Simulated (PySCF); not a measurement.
The calculation's input:

```
{"job": {"kind": "inter", "xc": "PBE0", "basis": "def2-SVP", "disp": "d3bj", "pairs": false}, "charge": 0, "multiplicity": 1, "parts": [{"atoms": "0-15", "charge": 0, "multiplicity": 1}, {"atoms": "16-19", "charge": 0, "multiplicity": 1}]}
N     -2.039360    -1.233729     0.007822
Ge    -0.816323    -0.275792    -0.937948
N     -1.460642     1.413586    -0.724123
C      1.060978    -0.231427    -0.317718
C      1.461940    -0.814990     1.004595
C      1.409818     0.663423     0.833208
H     -2.414215    -0.724338     0.794778
H     -1.810802    -2.164587     0.319821
H     -0.904941    -0.787404    -2.372923
H     -2.434455     1.532791    -0.963425
H     -0.933318     2.151184    -1.167567
H      1.803412    -0.300332    -1.103072
H      2.427555    -1.294926     1.082100
H      0.698129    -1.283870     1.609984
H      2.338487     1.214240     0.798320
H      0.602981     1.198186     1.313213
F      0.304870    -3.352046    -0.329132
N      0.336811    -3.738452    -1.632614
F     -0.933896    -3.524062    -2.048620
F      1.043773    -2.749976    -2.231700
```

Command:

```sh
OMP_NUM_THREADS=1 python cluster_run.py task.json out
```

Geometry: GFN2-xTB.

The calculation used PBE0-D3(BJ)/def2-SVP, SCF density, gas phase in PySCF.

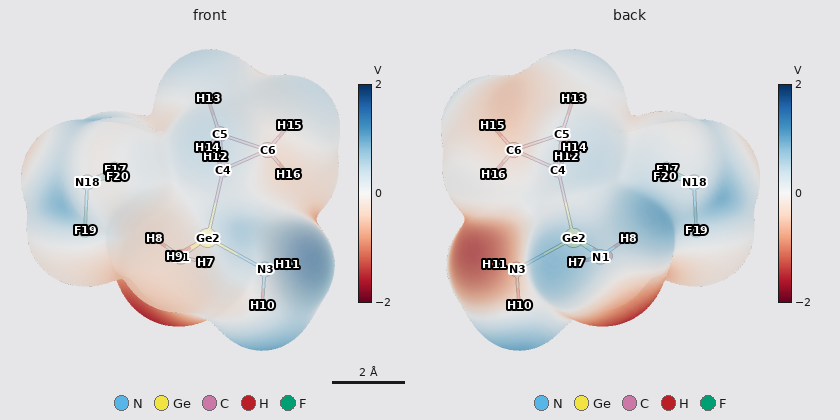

C3H10GeN2···NF3 (SMILES [NH2][GeH]([NH2])[CH]1CC1.FN(F)F). The electrostatic potential painted on the density surface at 0.001 e/bohr³, seen from the front and from behind; the colour scale runs from red (negative) to blue (positive).

Q: Which sites attract a positive test charge, and which a negative one?

A: A positive charge is drawn to the negative regions and a negative charge to the positive ones. The most negative region (about −1.5 V) lies over N1, the most positive (about +1.0 V) over H8 and H11. N1 is a likely acceptor of a hydrogen bond.

Q: How polar is the complex by this calculation?

A: Its dipole moment is 0.59 D.

The PySCF run behind this (20 atoms in its input) took 2.2 min (wall time) on one thread of Arm Neoverse N1, with a peak memory of 0.72 GiB. The host was shared, so the time is rough.
